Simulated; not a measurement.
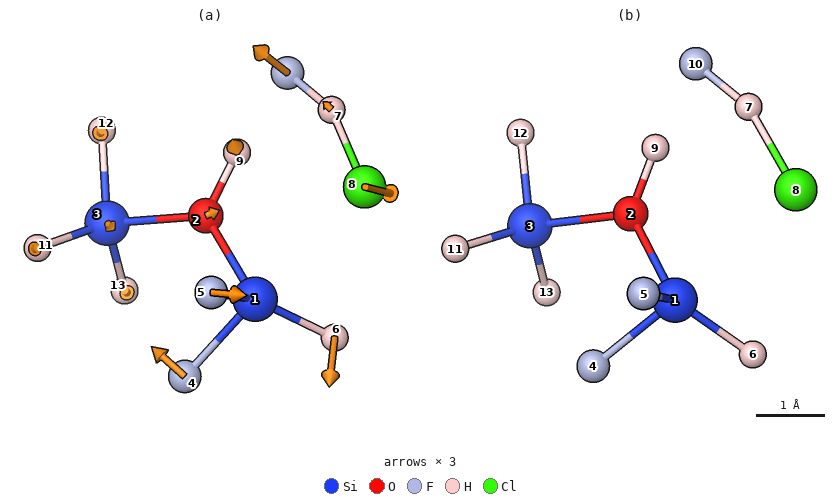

The structure of Si2H6OClF3 before (left) and after (right) a constrained relaxation, at one scale. The orange arrows give the displacements, 3 times their true length.

Style: ball-and-stick. Shown at a tilt.

The reaction that was planned forms Si1–Cl8, H7–F10, O2–H9 and breaks Si1–O2, H7–Cl8, H9–F10 (atoms numbered from 1 in input order).

These are results of RKS PBE0-D4/def2-SVP, not measurements. Settings: held fixed: the distance between atoms 1 (Si) and 8 (Cl), the distance between atoms 7 (H) and 10 (F), the distance between atoms 2 (O) and 9 (H), the distance between atoms 1 (Si) and 2 (O), the distance between atoms 7 (H) and 8 (Cl), the distance between atoms 9 (H) and 10 (F), counting from 1; force threshold 0.04 eV/Å; at most 150 steps.

> Summarise the run.

The energy falls by 5.75 kcal/mol in 9 accepted moves (10 points after the start). Largest force component left free by the constraints: 0.78 eV/Å at the start, 0.017 eV/Å at the end. The line search rejected the trial step at point 3 of the run, counted from 0. The forces were under the threshold at step 6 (counted from 0), but the run went on from there. The largest move after the best rigid fit is that of Cl8, 0.35 Å. By element the largest moves are Cl 0.35 Å, H 0.32 Å, F 0.30 Å, O 0.08 Å, Si 0.07 Å. Near-neighbour distances that change, for instance: O2–Si3 1.705 → 1.770 Å, Si1–F4 1.626 → 1.659 Å, Si1–H6 1.435 → 1.464 Å, Si3–H12 1.457 → 1.485 Å. Bond angles that change, for instance: F5–Si1–H6 137.4° → 122.3°, O2–Si1–H6 114.2° → 123.7°, O2–Si1–F4 93.7° → 88.4°. The run took roughly 2 core-minutes on a shared host.

Hardware: 5 threads of AMD EPYC 7R13. The machine was shared, and the program was a development build.
